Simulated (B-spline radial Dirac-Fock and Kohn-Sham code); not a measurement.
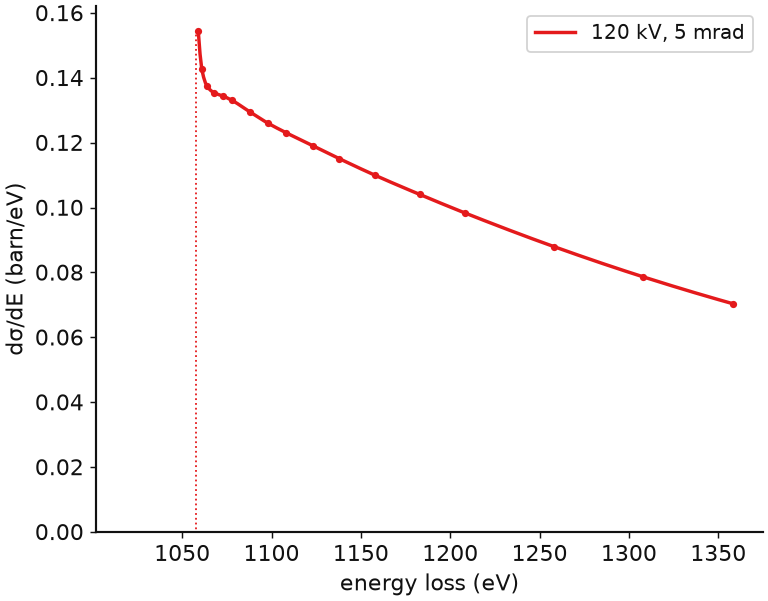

Energy-differential cross section of an inner-shell edge in electron energy loss, for the beam voltage and collection angle in the key. Species: neutral Ra, N2 (4p1/2) edge at 1058.0 eV. Level of theory: the first Born approximation on oscillator strengths in a Dirac–Hartree–Slater potential with a Latter tail, continuum alone (no white lines or fine structure); calculated with a radial B-spline solver.

The spectrum shows a saw-tooth edge that is largest at threshold: 0.15 b/eV just above threshold, 0.15 b/eV at most and 0.070 b/eV 300 eV higher, for 120 kV, 5 mrad. Integrated over the first 100 eV that is 12.4 b.
